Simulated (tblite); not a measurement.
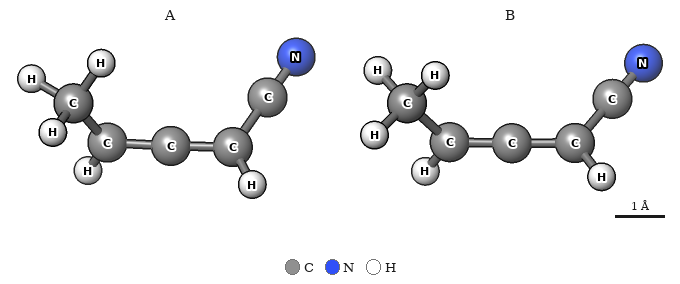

Two geometries of C5H5N, drawn at one scale. One is the start of a relaxation, the other its converged end. The picture is a ball-and-stick view, seen at a tilt.

Theory: tblite 0.8.0, GFN2-xTB geometry optimisation, gas phase. 

**Which one is relaxed?**

Structure B is the relaxed one. The atom that moves furthest after the best rigid fit is an H atom (0.46 Å). By element the largest moves are H 0.46 Å, N 0.25 Å, C 0.16 Å. Near-neighbour distances that change, for instance: C–C 1.444 → 1.498 Å, C–C 1.325 → 1.293 Å, C–H 1.119 → 1.089 Å, C–H 1.060 → 1.084 Å. Among the angles between lasting bonds that change: C–C–H 128.4° → 115.9°, C–C–H 127.0° → 115.9°, C–C–C 116.2° → 124.7°. Groups turn about C–C by about 25°. The energy falls by 8.51 kcal/mol in 67 geometry steps. The run took 0.72 s on 1 thread of Intel(R) Xeon(R) Processor @ 2.50GHz, with other jobs on the host.
